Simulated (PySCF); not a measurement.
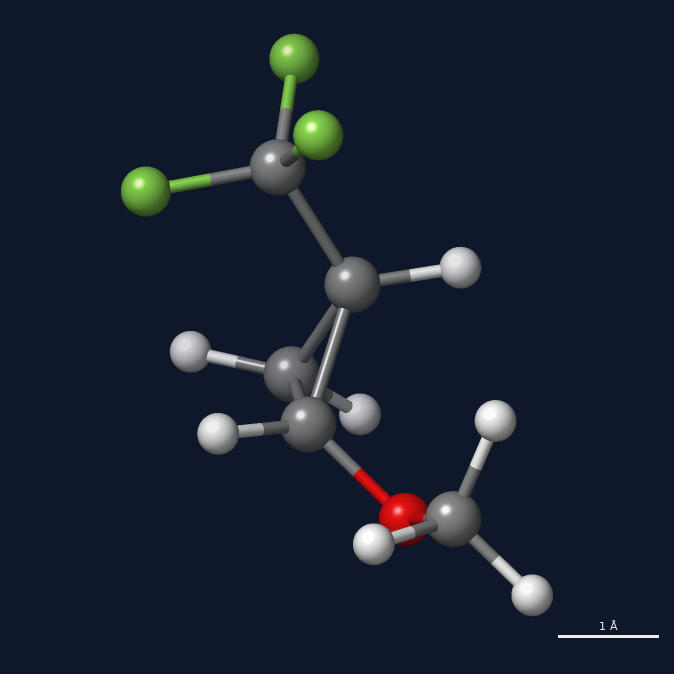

A ball-and-stick model of a molecule. Colours: carbon grey, oxygen red, fluorine green, hydrogen white.

Describe the molecule.

The molecule is C5H7F3O. Its SMILES string is `CO[C@@H]1C[C@H]1C(F)(F)F`. Independent rings (smallest set): 1 of 3 members. Among its groups: ether, C–F bond. This geometry has C1 symmetry. Coordination, clear cases only: 2 C tetrahedral; 1 O bent.

The parts below concern this one geometry. Atoms keep their numbers from picture to picture. The geometry was computed by an optimisation with PBE0-D3(BJ)/def2-SVP. No frequency run is at hand to confirm it as a minimum.

## Geometry

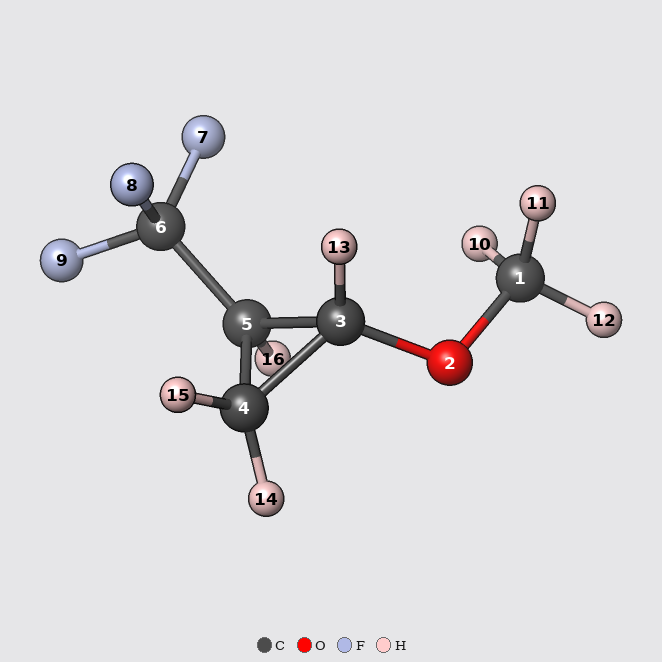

The atoms are numbered. No frequency run is at hand to confirm it as a minimum.

What are the angles C1–O2–C3, O2–C1–H12, O2–C3–C4, O2–C3–H13, C3–C4–H15, C3–C5–C4, C3–C5–C6, C3–C5–H16, C4–C5–C6, C5–C4–H15, C6–C5–H16, F8–C6–F9?

| angle | degrees |
| --- | --- |
| C1–O2–C3 | 113.0 |
| O2–C1–H12 | 107.7 |
| O2–C3–C4 | 117.5 |
| O2–C3–H13 | 115.5 |
| C3–C4–H15 | 118.1 |
| C3–C5–C4 | 59.0 |
| C3–C5–C6 | 120.2 |
| C3–C5–H16 | 116.4 |
| C4–C5–C6 | 120.8 |
| C5–C4–H15 | 118.2 |
| C6–C5–H16 | 113.0 |
| F8–C6–F9 | 107.3 |

## NMR shielding

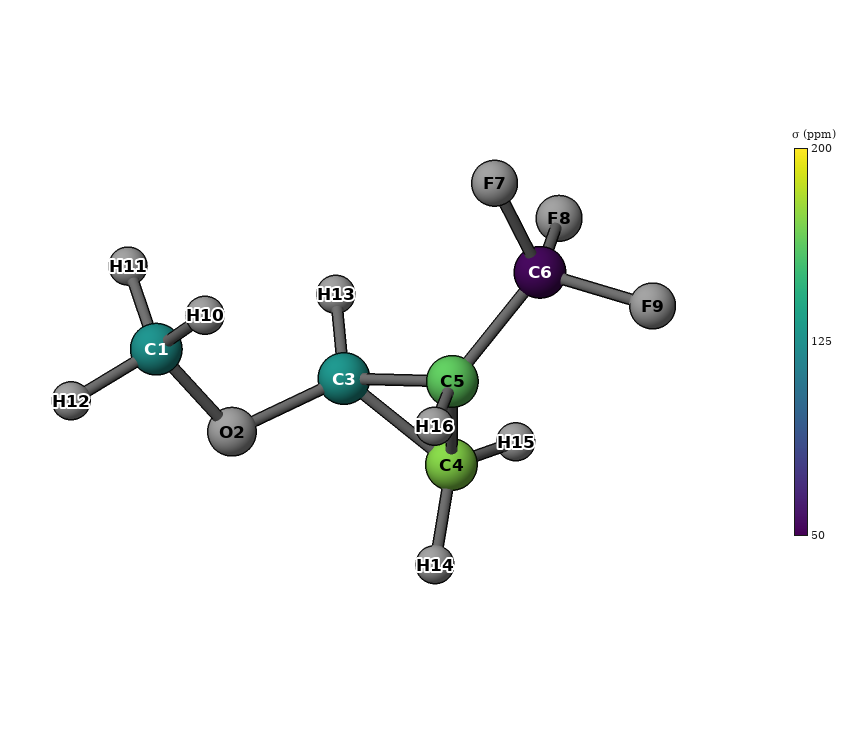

Atoms are coloured by their isotropic NMR shieldings (C only, the others grey). No frequency run is at hand to confirm it as a minimum. Method: GIAO PBE0/pcSseg-1 NMR shielding, non-relativistic, IEF-PCM benzene (PySCF 2.14.0).

**Which C atom is the most shielded (lowest chemical shift)?**

C4 (172.8 ppm).

**Which C atom is the least shielded (highest chemical shift)?**

C6 (53.6 ppm).

**How wide is the range of C shifts?**

119.2 ppm.

Give the isotropic NMR shieldings of the C atoms atom by atom.

| atom | σ (ppm) |
| --- | --- |
| C1 | 125.7 |
| C3 | 127.6 |
| C4 | 172.8 |
| C5 | 163.3 |
| C6 | 53.6 |

## Quadrupole coupling

No frequency run is at hand to confirm it as a minimum. Electric field gradients from the ground-state density, PBE0/pcSseg-1 in benzene (IEF-PCM) (PySCF 2.14.0), non-relativistic apart from any core potentials.

Give the largest field-gradient component, the quadrupole coupling constant and the asymmetry for 17O at O2 (Q = −25.6 mb).

| atom | V_zz (a.u.) | e²qQ/h (MHz) | η |
| --- | --- | --- | --- |
| O2 | 1.985 | −11.94 | 0.99 |

## Levels of theory compared

No frequency run is at hand to confirm it as a minimum. Program: PySCF 2.14.0.

Compare HOMO–LUMO gap (eV), HOMO energy (eV), dipole (D) at these levels: PBE0/pcSseg-1 in benzene (IEF-PCM); PBE0/pcSseg-1 in chloroform (IEF-PCM); ωB97X-D/def2-SVPD; ωB97X-D/def2-SVPD in benzene (IEF-PCM); ωB97X-D/def2-SVPD in chloroform (IEF-PCM).

```json
{"level": "PBE0/pcSseg-1 in benzene (IEF-PCM)", "HOMO–LUMO gap (eV)": "9.36", "HOMO energy (eV)": "−7.62", "dipole (D)": "1.71"}
{"level": "PBE0/pcSseg-1 in chloroform (IEF-PCM)", "HOMO–LUMO gap (eV)": "9.41", "HOMO energy (eV)": "−7.58", "dipole (D)": "1.74"}
{"level": "ωB97X-D/def2-SVPD", "HOMO–LUMO gap (eV)": "12.08", "HOMO energy (eV)": "−9.72", "dipole (D)": "1.66"}
{"level": "ωB97X-D/def2-SVPD in benzene (IEF-PCM)", "HOMO–LUMO gap (eV)": "12.08", "HOMO energy (eV)": "−9.61", "dipole (D)": "1.76"}
{"level": "ωB97X-D/def2-SVPD in chloroform (IEF-PCM)", "HOMO–LUMO gap (eV)": "12.08", "HOMO energy (eV)": "−9.57", "dipole (D)": "1.80"}
```

## Ring current

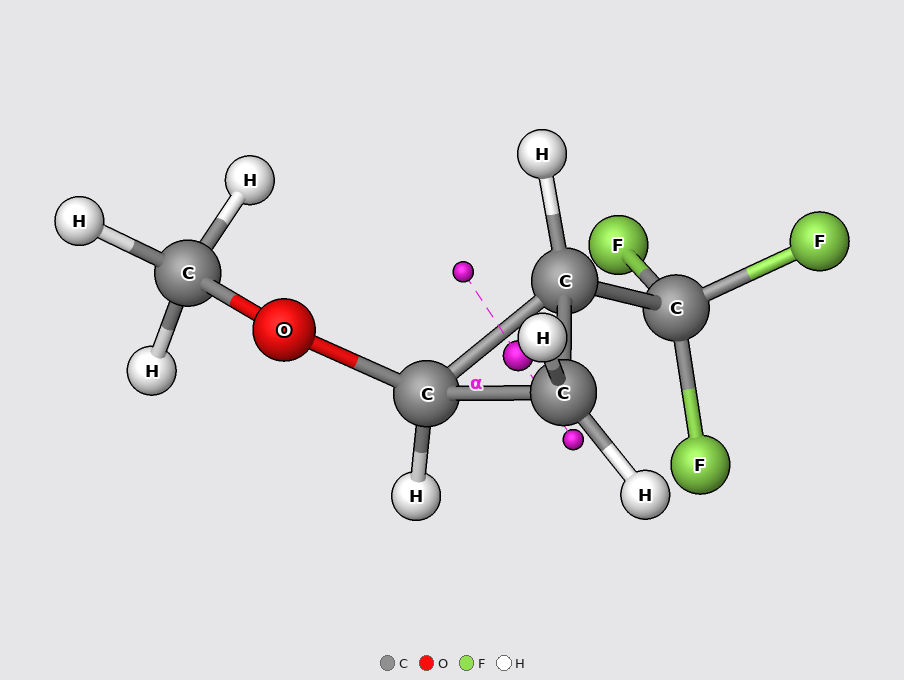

The small points mark where nucleus-independent chemical shifts (NICS) were computed: at the centre of each lettered ring and 1 Å above and below it. No frequency run is at hand to confirm it as a minimum. Method: GIAO PBE0/pcSseg-1 NMR shielding, non-relativistic, IEF-PCM chloroform (PySCF 2.14.0).

Give NICS(0), NICS(1) and the out-of-plane component NICS(1)zz for each ring (means of the two sides).

| ring | members | NICS(0) | NICS(1) | NICS(1)zz |
| --- | --- | --- | --- | --- |
| α | C3 | −40.2 | −8.5 | −21.1 |

Values in ppm.

Wall-clock times with 16 atoms in the input: PBE0/pcSseg-1 NMR shielding (2 runs), 42 to 45 s each; TDDFT wB97X-D/def2-SVPD (3 runs), 70 s to 1.7 min each; PBE0-D3(BJ)/def2-SVP geometry optimisation, 2.3 min. They ran on one thread of Intel Xeon Platinum 8259CL. This isn't a like-for-like benchmark. The hosts were shared, so the times are rough.
